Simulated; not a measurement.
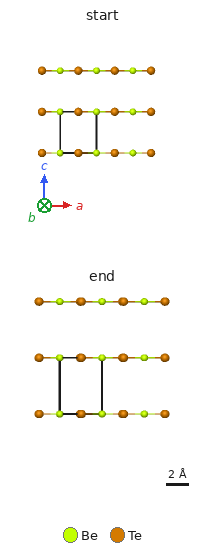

The structure of a crystal of BeTe (a generated structure, set up in Cmmm) (coarse preliminary run) before (top) and after (bottom) a relaxation, at one scale.

A ball-and-stick model of the cell of the calculation, repeated 2 × 1 × 2 with one cell outlined, seen along the b axis.

The calculation used DFT PBE, scalar-relativistic, plane waves, PAW. Settings: plane-wave cutoff 420 eV; k-point mesh 6 × 6 × 4; occupations gaussian; smearing width 0.1 eV; no spin polarisation; cell and atoms relaxed; force threshold 0.04 eV/Å; at most 70 steps.

**What changed between the two?**

The energy falls by 1.583 eV per cell of the calculation in 11 accepted moves (13 points after the start). All forces vanish by symmetry, so only the cell relaxes. Pressure: 26.58 GPa at the start and 0.05 GPa at the end. At 2 points the geometry stayed and the basis and grid were re-selected for the new cell (energy shift of 28.1 meV per cell of the calculation at most each time). The atoms keep their places relative to the cell (all moves are under 0.005 Å). The drawn cell changes as follows: a = b 3.915 → 4.599 Å (+17.5 %), c 3.765 → 5.141 Å (+36.6 %), γ 121.8° → 123.8°; the volume changes by +84.3 %. Among the contacts that change: Be–Te 1.904 → 2.166 Å. The space group stays Cmmm (No. 65).

A run of the PBE cell relaxation behind this (2 atoms in its input) took 26 s of wall time on one thread of Arm Neoverse V2, with a peak memory of 0.36 GiB. The command was `dft run input.yaml --threads 1 --pin off --max-ram 2560MiB --backend cpu --events-out ev --progress --plain --runs-dir out`. The host was shared with other jobs. The program was a development build.
